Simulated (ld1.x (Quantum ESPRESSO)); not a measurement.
# Pseudopotential generation for Pb

Lead (Pb, Z = 82), core [Xe] 4f14 5d10, reference valence 6s2 6p2, valence charge 4. Level asked for: PAW potential, revPBE, fully relativistic, made with ld1.x (Quantum ESPRESSO) 7.5.

## Input file
```
 &input
   title='Pb', zed=82., rel=2, dft='REVPBE', iswitch=3,
   config='[Xe] 4f14 5d10 6s2 6p2', rel_dist='average',
   nld=3, rlderiv=2.60, eminld=-3.0, emaxld=5.0, deld=0.02
 /
 &inputp
   pseudotype=3, lpaw=.true., tm=.true., lloc=-1, rcloc=1.60,
   nlcc=.true., new_core_ps=.true., rcore=1.55,
   which_augfun='BESSEL', rmatch_augfun=1.30,
   file_pseudopw='Pb.UPF', file_wfcaegen='ae.wfc', file_wfcncgen='nc.wfc', file_beta='beta', file_chi='chi', file_wfcusgen='us.wfc'
 /
4
6S  1  0   2.00   0.00  1.60  1.95  0.0
6S  1  0   0.00   2.00  1.60  1.95  0.0
6P  2  1   2.00   0.00  1.80  2.40  0.0
6P  2  1   0.00   0.90  1.80  2.40  0.0
 &test
   configts(1)='6s2 6p2'
 /
```

Hardware: 1 CPU thread, shared host.

Command:
```bash
ld1.x < Pb.in > Pb.out
```

## Output
```
     Program LD1 v.7.5
     --------------------------- All-electron run ----------------------------

     Pb
     dirac relativistic calculation

     atomic number is 82.00
     dft =REVPBE   lsd =0 sic =0 latt =0  beta=0.20 tr2=1.0E-14
     Exchange-correlation= REVPBE
                           (   1   4   4   4   0   0   0)
     mesh =1281 r(mesh) =  98.81810 a.u. xmin = -7.00 dx = 0.01250
     1 Ry =  13.60569312 eV, c = 137.03599908

     n l j   nl                  e(Ry)          e(Ha)          e(eV)
     Spin orbit split results
     1 0 0.5 1S 1( 2.00)     -6466.6645     -3233.3323    -87983.4529
     2 0 0.5 2S 1( 2.00)     -1155.5906      -577.7953    -15722.6116
     2 1 0.5 2P 1( 2.00)     -1109.5218      -554.7609    -15095.8134
     2 1 1.5 2P 1( 4.00)      -948.5712      -474.2856    -12905.9693
     3 0 0.5 3S 1( 2.00)      -277.3585      -138.6792     -3773.6542
     3 1 0.5 3P 1( 2.00)      -256.6179      -128.3089     -3491.4640
     3 1 1.5 3P 1( 4.00)      -220.7050      -110.3525     -3002.8450
     4 0 0.5 4S 1( 2.00)       -62.7897       -31.3948      -854.2971
     4 1 0.5 4P 1( 2.00)       -53.8196       -26.9098      -732.2525
     4 1 1.5 4P 1( 4.00)       -45.0302       -22.5151      -612.6676
     3 2 1.5 3D 1( 4.00)      -186.7142       -93.3571     -2540.3768
     3 2 2.5 3D 1( 6.00)      -179.0741       -89.5371     -2436.4274
     5 0 0.5 5S 1( 2.00)       -10.5559        -5.2779      -143.6200
     5 1 0.5 5P 1( 2.00)        -7.5004        -3.7502      -102.0486
     5 1 1.5 5P 1( 4.00)        -5.8605        -2.9303       -79.7365
     4 2 1.5 4D 1( 4.00)       -30.4472       -15.2236      -414.2558
     4 2 2.5 4D 1( 6.00)       -28.8072       -14.4036      -391.9416
     4 3 2.5 4F 1( 6.00)        -9.9325        -4.9662      -135.1384
     4 3 3.5 4F 1( 8.00)        -9.5628        -4.7814      -130.1080
     5 2 1.5 5D 1( 4.00)        -1.6622        -0.8311       -22.6151
     5 2 2.5 5D 1( 6.00)        -1.4725        -0.7362       -20.0340
     6 0 0.5 6S 1( 2.00)        -0.8761        -0.4380       -11.9195
     6 1 0.5 6P 1( 0.67)        -0.3313        -0.1657        -4.5082
     6 1 1.5 6P 1( 1.33)        -0.2239        -0.1119        -3.0460
     Averaged results
     1 0     1S 1( 2.00)     -6466.6645     -3233.3323    -87983.4529
     2 0     2S 1( 2.00)     -1155.5906      -577.7953    -15722.6116
     2 1     2P 1( 6.00)     -1002.2214      -501.1107    -13635.9173
     3 0     3S 1( 2.00)      -277.3585      -138.6792     -3773.6542
     3 1     3P 1( 6.00)      -232.6760      -116.3380     -3165.7180
     4 0     4S 1( 2.00)       -62.7897       -31.3948      -854.2971
     4 1     4P 1( 6.00)       -47.9600       -23.9800      -652.5293
     3 2     3D 1(10.00)      -182.1302       -91.0651     -2478.0071
     5 0     5S 1( 2.00)       -10.5559        -5.2779      -143.6200
     5 1     5P 1( 6.00)        -6.4072        -3.2036       -87.1739
     4 2     4D 1(10.00)       -29.4632       -14.7316      -400.8673
     4 3     4F 1(14.00)        -9.7212        -4.8606      -132.2639
     5 2     5D 1(10.00)        -1.5484        -0.7742       -21.0664
     6 0     6S 1( 2.00)        -0.8761        -0.4380       -11.9195
     6 1     6P 1( 2.00)        -0.2597        -0.1299        -3.5334

     final scf error:  8.3E-15 reached in  24 iterations

     Etot =  -41857.969996 Ry,  -20928.984998 Ha, -569506.694513 eV

     Ekin =   48744.421326 Ry,   24372.210663 Ha,  663201.638026 eV
     Encl = -105968.052193 Ry,  -52984.026097 Ha,-1441768.798980 eV
     Eh   =   16146.965270 Ry,    8073.482635 Ha,  219690.654335 eV
     Exc  =    -781.304399 Ry,    -390.652200 Ha,  -10630.187893 eV

     normalization and overlap integrals

     s(1S/1S) =  1.000000  <r> =   0.0160  <r2> =    0.0004  r(max) =   0.0099
     s(2S/2S) =  1.000000  <r> =   0.0669  <r2> =    0.0054  r(max) =   0.0575
     s(2P/2P) =  1.000000  <r> =   0.0549  <r2> =    0.0038  r(max) =   0.0426
     s(2P/2P) =  1.000000  <r> =   0.0638  <r2> =    0.0050  r(max) =   0.0495
     s(3S/3S) =  1.000000  <r> =   0.1739  <r2> =    0.0347  r(max) =   0.1622
     s(3P/3P) =  1.000000  <r> =   0.1644  <r2> =    0.0316  r(max) =   0.1504
     s(3P/3P) =  1.000000  <r> =   0.1807  <r2> =    0.0379  r(max) =   0.1663
     s(4S/4S) =  1.000000  <r> =   0.3840  <r2> =    0.1666  r(max) =   0.3609
     s(4P/4P) =  1.000000  <r> =   0.3853  <r2> =    0.1691  r(max) =   0.3609
     s(4P/4P) =  1.000000  <r> =   0.4198  <r2> =    0.2003  r(max) =   0.3939
     s(3D/3D) =  1.000000  <r> =   0.1570  <r2> =    0.0289  r(max) =   0.1295
     s(3D/3D) =  1.000000  <r> =   0.1619  <r2> =    0.0306  r(max) =   0.1328
     s(5S/5S) =  1.000000  <r> =   0.8544  <r2> =    0.8183  r(max) =   0.7932
     s(5P/5P) =  1.000000  <r> =   0.9132  <r2> =    0.9405  r(max) =   0.8235
     s(5P/5P) =  1.000000  <r> =   1.0050  <r2> =    1.1400  r(max) =   0.9101
     s(4D/4D) =  1.000000  <r> =   0.4246  <r2> =    0.2082  r(max) =   0.3842
     s(4D/4D) =  1.000000  <r> =   0.4356  <r2> =    0.2190  r(max) =   0.3939
     s(4F/4F) =  1.000000  <r> =   0.4508  <r2> =    0.2435  r(max) =   0.3476
     s(4F/4F) =  1.000000  <r> =   0.4571  <r2> =    0.2503  r(max) =   0.3520
     s(5D/5D) =  1.000000  <r> =   1.2777  <r2> =    1.9014  r(max) =   1.0574
     s(5D/5D) =  1.000000  <r> =   1.3269  <r2> =    2.0557  r(max) =   1.0841
     s(6S/6S) =  1.000000  <r> =   2.3132  <r2> =    6.0849  r(max) =   1.9754
     s(6P/6P) =  1.000000  <r> =   3.0222  <r2> =   10.6678  r(max) =   2.4128
     s(6P/6P) =  1.000000  <r> =   3.5501  <r2> =   14.8370  r(max) =   2.7684

     ------------------------ End of All-electron run ------------------------

     --------------------- Generating PAW atomic setup --------------------

      Generating local potential from pseudized AE potential:
      Matching radius rcloc =   1.6000

      Local pseudo, rcloc= 1.597 Estimated cut-off energy=     9.92 Ry

      Computing core charge for nlcc:

       r > 1.56 : true rho core
      Core charge pseudized with two Bessel functions
      Integrated core pseudo-charge :  22.01

     Fully relativistic calculation: |psi|^2

     Wfc 6S LC norm =  0.99990045 SC norm =  0.00009711 missing  0.00000244
     Speed at rcutus      0.879 a.u.,  v/c =  0.006415,  (v/c)^2 =  0.00004116

     Wfc 6P LC norm =  0.99994427 SC norm =  0.00005553 missing  0.00000020
     Speed at rcutus      0.637 a.u.,  v/c =  0.004648,  (v/c)^2 =  0.00002160

     Wfc 6P LC norm =  0.99996069 SC norm =  0.00003470 missing  0.00000461
     Speed at rcutus      0.588 a.u.,  v/c =  0.004293,  (v/c)^2 =  0.00001843
      Wfc-us  6S rcutus= 1.951  Estimated cut-off energy=    11.63 Ry
      Wfc-us  6S rcutus= 1.951  Estimated cut-off energy=    16.40 Ry
      Wfc-us  6P rcutus= 2.383  Estimated cut-off energy=    13.16 Ry
      Wfc-us  6P rcutus= 2.383  Estimated cut-off energy=    12.77 Ry
      Wfc-us  6P rcutus= 2.383  Estimated cut-off energy=    15.55 Ry
      Wfc-us  6P rcutus= 2.383  Estimated cut-off energy=    14.42 Ry

     Required augmentation: BESSEL   radius:    1.300000
     Suggested rho cutoff for augmentation:  31.86 Ry

 %%%%%%%%%%%%%%%%%%%%%%%%%%%%%%%%%%%%%%%%%%%%%%%%%%%%%%%%%%%%%%%%%%%%%%%%%%%%%%
     Error in routine new_paw_hamiltonian (1):
     negative rho
 %%%%%%%%%%%%%%%%%%%%%%%%%%%%%%%%%%%%%%%%%%%%%%%%%%%%%%%%%%%%%%%%%%%%%%%%%%%%%%

     stopping ...
```

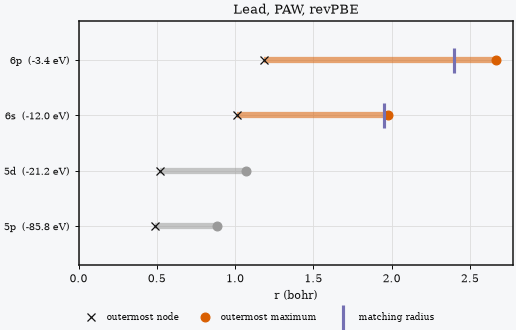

*Outer shells of the all-electron reference atom: each bar runs from the outermost node (or the nucleus) to the outermost maximum of u(r); the tick is the radius chosen for the pseudo-wave. Shells without a tick have no pseudo-wave of their own. Levels, nodes and maxima are from ld1.x, scalar-relativistic.*

- Radii against the shells: 6s: 1.95 bohr, between node and maximum; 6p: 2.40 bohr, between node and maximum.

## What the run reported

```
quantity                value
 outcome  ended with an error
```

## What went wrong

The generator stopped with the message “new_paw_hamiltonian: negative rho”. In words: the spherical valence density built from the smooth waves and the augmentation charge turned negative at some radius.

Run time: the run behind this lasted 0.22 s of wall time on one thread (processor not recorded).
